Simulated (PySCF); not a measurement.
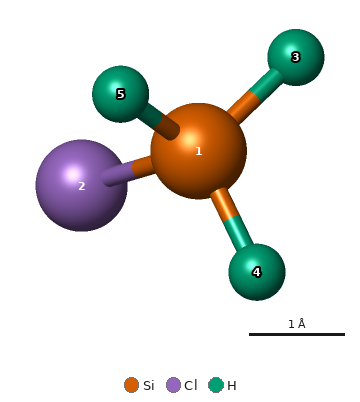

**Figure 1.** The starting structure (ball-and-stick view, seen at an oblique angle; atoms are numbered from 1 in the order of the input). Bond lengths as drawn: Cl–Si 2.06 Å and H–Si 1.47 to 1.50 Å.

**Run report: SiH₃Cl (charge +1), geometry relaxation (part 1 of 2)**

- system: SiH₃Cl, charge +1, multiplicity 2
- method: HF/3-21G, UHF (PySCF 2.14.0)

The atoms were displaced at random from an optimised geometry. The geometry is that of the parent species in another charge or spin state. Figures and captions count atoms from 1; the log counts them from 0 in places.

The input (job.py):
```python
import numpy
from pyscf import gto, scf, symm
from pyscf.hessian import thermo
from pyscf.geomopt.geometric_solver import kernel as optimise

system = gto.Mole()
system.atom = '''
Si      -0.107946       0.027846      -0.053704
Cl       1.829155      -0.512361       0.373102
H       -0.939677      -0.496228       1.080703
H       -0.484720      -0.585383      -1.339052
H       -0.164894       1.499223      -0.090941
'''
system.basis = '3-21g'
system.verbose = 3
system.max_memory = 1860
system.spin = 1
system.charge = 1
system.build()

myscf = scf.UHF(system)
myscf.conv_tol = 1e-10
myscf = myscf.newton()
converged, mol_eq = optimise(myscf, maxsteps=80)
print('converged:', converged)
print(mol_eq.tostring())

myscf.reset(mol_eq)
system = mol_eq
myscf.kernel()
e_final = myscf.e_tot
print('E(%s) = %.9f' % ('HF', e_final))
hess = myscf.Hessian().kernel()
modes = thermo.harmonic_analysis(system, hess)
print('frequencies (1/cm)', numpy.round(modes['freq_wavenumber'], 1))
symm.geom.TOLERANCE = 1e-3  # for the symmetry number
th = thermo.thermo(myscf, modes['freq_au'], 298.15, 101325)
thermo.dump_thermo(system, th)
```

Command:
```bash
OMP_NUM_THREADS=1 python job.py
```

Output:
```
#|     Arguments passed to driver run_optimizer():      |#
customengine              <pyscf.geomopt.geometric_solver.PySCFEngine object>
maxiter                   80
----------------------------------------------------------
Custom engine selected.
Bonds will be generated from interatomic distances less than 1.20 times sum of covalent radii
15 internal coordinates being used (instead of 15 Cartesians)
Internal coordinate system (atoms numbered from 1):
Distance 1-2
Distance 1-3
Distance 1-4
Distance 1-5
Angle 2-1-3
Angle 2-1-4
Angle 2-1-5
Angle 3-1-4
Angle 3-1-5
Angle 4-1-5
Translation-X 1-5
Translation-Y 1-5
Translation-Z 1-5
Rotation-A 1-5
Rotation-B 1-5
Rotation-C 1-5
<class 'geometric.internal.Distance'> : 4
<class 'geometric.internal.Angle'> : 6
<class 'geometric.internal.TranslationX'> : 1
<class 'geometric.internal.TranslationY'> : 1
<class 'geometric.internal.TranslationZ'> : 1
<class 'geometric.internal.RotationA'> : 1
<class 'geometric.internal.RotationB'> : 1
<class 'geometric.internal.RotationC'> : 1
> ===== Optimization Info: ====
> Job type: Energy minimization
> Maximum number of optimization cycles: 80
> Initial / maximum trust radius (Angstrom): 0.100 / 0.300
> Convergence Criteria:
> Will converge when all 5 criteria are reached:
>  |Delta-E| < 1.00e-06
>  RMS-Grad  < 3.00e-04
>  Max-Grad  < 4.50e-04
>  RMS-Disp  < 1.20e-03
>  Max-Disp  < 1.80e-03
> === End Optimization Info ===

Geometry optimization cycle 1
Cartesian coordinates (Angstrom)
 Atom        New coordinates             dX        dY        dZ
  Si  -0.107946   0.027846  -0.053704    0.000000 -0.000000  0.000000
  Cl   1.829155  -0.512361   0.373102    0.000000  0.000000  0.000000
   H  -0.939677  -0.496228   1.080703    0.000000  0.000000  0.000000
   H  -0.484720  -0.585383  -1.339052    0.000000  0.000000  0.000000
   H  -0.164894   1.499223  -0.090941    0.000000 -0.000000  0.000000

WARN: Mole.unit (angstrom) is changed to Bohr

WARN: HOMO -0.367269392576822 >= LUMO -0.367269392576822

converged SCF energy = -746.047647271547  <S^2> = 0.75633451  2S+1 = 2.0063245
--------------- SecondOrderUHF_Scanner gradients ---------------
         x                y                z
0 Si     0.1124518734    -0.0301231096     0.0237130150
1 Cl    -0.0821484162     0.0238287264    -0.0203485127
2 H    -0.0134408613     0.0018173136     0.0015634973
3 H    -0.0080822921     0.0029198926    -0.0026377334
4 H    -0.0087803037     0.0015571769    -0.0022902662
----------------------------------------------
cycle 1: E = -746.047647272  dE = -746.048  norm(grad) = 0.148988
Step    0 : Gradient = 6.663e-02/1.188e-01 (rms/max) Energy = -746.0476472715
Hessian Eigenvalues: 5.00000e-02 5.00000e-02 5.00000e-02 ... 1.81007e-01 1.81097e-01 2.89098e-01

Geometry optimization cycle 2
Cartesian coordinates (Angstrom)
 Atom        New coordinates             dX        dY        dZ
  Si  -0.214944   0.062614  -0.084217   -0.106998  0.034768 -0.030513
  Cl   1.862234  -0.534181   0.408603    0.033079 -0.021820  0.035501
   H  -0.889101  -0.518090   1.093366    0.050576 -0.021862  0.012663
   H  -0.480813  -0.605450  -1.359386    0.003907 -0.020067 -0.020334
   H  -0.145458   1.528205  -0.088259    0.019436  0.028982  0.002682
converged SCF energy = -746.07358366808  <S^2> = 0.75276224  2S+1 = 2.0027603
--------------- SecondOrderUHF_Scanner gradients ---------------
         x                y                z
0 Si     0.0577102094    -0.0163056485     0.0095227861
1 Cl    -0.0440823097     0.0127964455    -0.0103301747
2 H    -0.0049612703     0.0008512464     0.0008106109
3 H    -0.0043911082     0.0009973123    -0.0001597343
4 H    -0.0042755212     0.0016606444     0.0001565121
----------------------------------------------
cycle 2: E = -746.073583668  dE = -0.0259364  norm(grad) = 0.0772535
Step    1 : Displace = 6.584e-02/1.166e-01 (rms/max) Trust = 1.000e-01 (=) Grad = 3.455e-02/6.072e-02 (rms/max) E (change) = -746.0735836681 (-2.594e-02) Quality = 1.495
Hessian Eigenvalues: 5.00000e-02 5.00000e-02 5.00000e-02 ... 1.80908e-01 1.81237e-01 2.03386e-01

Geometry optimization cycle 3
Cartesian coordinates (Angstrom)
 Atom        New coordinates             dX        dY        dZ
  Si  -0.360770   0.101291  -0.098862   -0.145826  0.038677 -0.014646
  Cl   1.893376  -0.547201   0.415905    0.031142 -0.013020  0.007302
   H  -0.853714  -0.540775   1.114137    0.035386 -0.022685  0.020771
   H  -0.440673  -0.617295  -1.368110    0.040140 -0.011845 -0.008723
   H  -0.106300   1.537078  -0.092962    0.039158  0.008873 -0.004704
converged SCF energy = -746.086235741474  <S^2> = 0.75215974  2S+1 = 2.0021586
--------------- SecondOrderUHF_Scanner gradients ---------------
         x                y                z
0 Si     0.0134404823    -0.0037804970     0.0047934125
1 Cl    -0.0241965981     0.0067489398    -0.0050707732
2 H     0.0045930420    -0.0001620153    -0.0010072146
3 H     0.0031123115    -0.0009181356     0.0006255080
4 H     0.0030507623    -0.0018882919     0.0006590673
----------------------------------------------
cycle 3: E = -746.086235741  dE = -0.0126521  norm(grad) = 0.0303483
Step    2 : Displace = 7.724e-02/1.516e-01 (rms/max) Trust = 1.414e-01 (+) Grad = 1.357e-02/2.563e-02 (rms/max) E (change) = -746.0862357415 (-1.265e-02) Quality = 1.216
Hessian Eigenvalues: 5.00000e-02 5.00000e-02 5.00000e-02 ... 1.80905e-01 1.81235e-01 2.21909e-01

Geometry optimization cycle 4
Cartesian coordinates (Angstrom)
 Atom        New coordinates             dX        dY        dZ
  Si  -0.368973   0.103043  -0.095692   -0.008203  0.001752  0.003170
  Cl   2.024868  -0.581822   0.434307    0.131492 -0.034621  0.018402
   H  -0.903896  -0.530005   1.105427   -0.050182  0.010770 -0.008710
   H  -0.474452  -0.602879  -1.369512   -0.033779  0.014416 -0.001402
   H  -0.145630   1.544761  -0.104422   -0.039329  0.007683 -0.011460
converged SCF energy = -746.091164664364  <S^2> = 0.75222221  2S+1 = 2.002221
--------------- SecondOrderUHF_Scanner gradients ---------------
         x                y                z
0 Si     0.0102861837    -0.0025688123     0.0031852909
1 Cl    -0.0090831736     0.0024337575    -0.0017691219
2 H     0.0003000394     0.0005037019    -0.0014561711
3 H    -0.0006475552     0.0006680627     0.0005299545
4 H    -0.0008554943    -0.0010367097    -0.0004899523
----------------------------------------------
cycle 4: E = -746.091164664  dE = -0.00492892  norm(grad) = 0.0148245
Step    3 : Displace = 7.028e-02/1.371e-01 (rms/max) Trust = 2.000e-01 (+) Grad = 6.630e-03/1.107e-02 (rms/max) E (change) = -746.0911646644 (-4.929e-03) Quality = 1.269
Hessian Eigenvalues: 4.39186e-02 5.00000e-02 5.00000e-02 ... 1.81114e-01 1.81229e-01 2.61937e-01

Geometry optimization cycle 5
Cartesian coordinates (Angstrom)
 Atom        New coordinates             dX        dY        dZ
  Si  -0.417350   0.114025  -0.101358   -0.048377  0.010982 -0.005666
  Cl   2.091334  -0.596651   0.438038    0.066466 -0.014828  0.003731
   H  -0.923462  -0.530258   1.111784   -0.019567 -0.000253  0.006356
   H  -0.472325  -0.605469  -1.373500    0.002127 -0.002590 -0.003988
   H  -0.146279   1.551450  -0.104855   -0.000650  0.006689 -0.000433
converged SCF energy = -746.092622903184  <S^2> = 0.75219911  2S+1 = 2.0021979
--------------- SecondOrderUHF_Scanner gradients ---------------
         x                y                z
0 Si     0.0022450059    -0.0006342595     0.0009082317
1 Cl    -0.0035283807     0.0009538399    -0.0007218312
2 H     0.0002615260    -0.0006395570     0.0005240951
3 H     0.0004530497    -0.0000840761    -0.0003199664
4 H     0.0005687991     0.0004040527    -0.0003905292
----------------------------------------------
cycle 5: E = -746.092622903  dE = -0.00145824  norm(grad) = 0.00467479
Step    4 : Displace = 3.909e-02/6.807e-02 (rms/max) Trust = 2.828e-01 (+) Grad = 2.091e-03/3.726e-03 (rms/max) E (change) = -746.0926229032 (-1.458e-03) Quality = 1.269
Hessian Eigenvalues: 2.89422e-02 5.00000e-02 5.00000e-02 ... 1.81228e-01 1.82756e-01 2.72755e-01

Geometry optimization cycle 6
Cartesian coordinates (Angstrom)
 Atom        New coordinates             dX        dY        dZ
  Si  -0.432612   0.117356  -0.103885   -0.015262  0.003331 -0.002527
  Cl   2.135524  -0.607015   0.442596    0.044190 -0.010364  0.004558
   H  -0.937217  -0.523887   1.108028   -0.013755  0.006370 -0.003756
   H  -0.478786  -0.605114  -1.373639   -0.006462  0.000355 -0.000139
   H  -0.154991   1.551757  -0.102992   -0.008711  0.000307  0.001863
converged SCF energy = -746.092886287395  <S^2> = 0.75219282  2S+1 = 2.0021916
--------------- SecondOrderUHF_Scanner gradients ---------------
         x                y                z
0 Si     0.0003678057    -0.0002331463     0.0008764668
1 Cl    -0.0009584696     0.0002766820    -0.0002279164
2 H     0.0002839207     0.0001207226    -0.0004702413
3 H     0.0001765320     0.0001006293     0.0000191821
4 H     0.0001302112    -0.0002648876    -0.0001974912
----------------------------------------------
cycle 6: E = -746.092886287  dE = -0.000263384  norm(grad) = 0.00157768
Step    5 : Displace = 2.322e-02/4.557e-02 (rms/max) Trust = 3.000e-01 (+) Grad = 7.056e-04/1.023e-03 (rms/max) E (change) = -746.0928862874 (-2.634e-04) Quality = 1.234
Hessian Eigenvalues: 2.15105e-02 5.00000e-02 5.00000e-02 ... 1.81233e-01 1.84896e-01 2.66902e-01

Geometry optimization cycle 7
Cartesian coordinates (Angstrom)
 Atom        New coordinates             dX        dY        dZ
  Si  -0.437793   0.118778  -0.105886   -0.005181  0.001422 -0.002001
  Cl   2.152273  -0.611326   0.444896    0.016750 -0.004311  0.002300
   H  -0.942619  -0.522349   1.108265   -0.005402  0.001538  0.000238
   H  -0.481544  -0.605623  -1.374908   -0.002757 -0.000509 -0.001270
   H  -0.158400   1.553617  -0.102259   -0.003409  0.001860  0.000733
converged SCF energy = -746.092912204628  <S^2> = 0.75219005  2S+1 = 2.0021889
--------------- SecondOrderUHF_Scanner gradients ---------------
         x                y                z
0 Si     0.0001363154    -0.0000040733     0.0000169612
1 Cl    -0.0001243331     0.0000409732    -0.0000608025
2 H    -0.0001045264    -0.0001111054     0.0001690665
3 H     0.0000510856     0.0000087349    -0.0000555567
4 H     0.0000414584     0.0000654706    -0.0000696685
----------------------------------------------
cycle 7: E = -746.092912205  dE = -2.59172e-05  norm(grad) = 0.000328946
Step    6 : Displace = 8.877e-03/1.745e-02 (rms/max) Trust = 3.000e-01 (=) Grad = 1.471e-04/2.277e-04 (rms/max) E (change) = -746.0929122046 (-2.592e-05) Quality = 1.103
Hessian Eigenvalues: 1.84204e-02 5.00000e-02 5.00000e-02 ... 1.81223e-01 1.91119e-01 2.66012e-01
```

The PySCF run behind this (5 atoms in its input) took 4.8 s of wall time on one thread of Arm Neoverse V1. The host was shared, so the time is rough.
